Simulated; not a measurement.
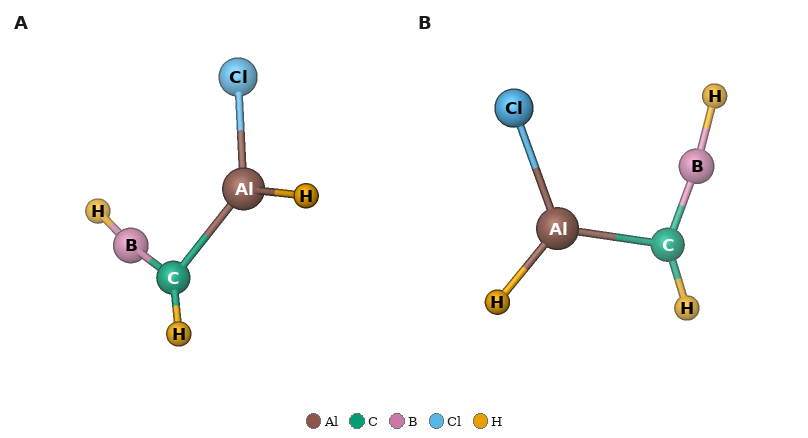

Atoms fade into the background with distance from the viewer. Computed geometry: PBE-D4/def2-SVP optimisation. No frequency run is at hand to confirm it as a minimum.

**How are A and B related: the same structure turned, mirror images, conformers, diastereomers or constitutional isomers?**

They are the same structure, CH3AlBCl, seen from two directions. With point group Cs it is achiral, so its mirror image would be the same too.

Cost: the calculation behind this (7 atoms in its input) took 37 s of wall time on 2 threads of Arm Neoverse V2. The host was shared with other jobs. The program was a development build.
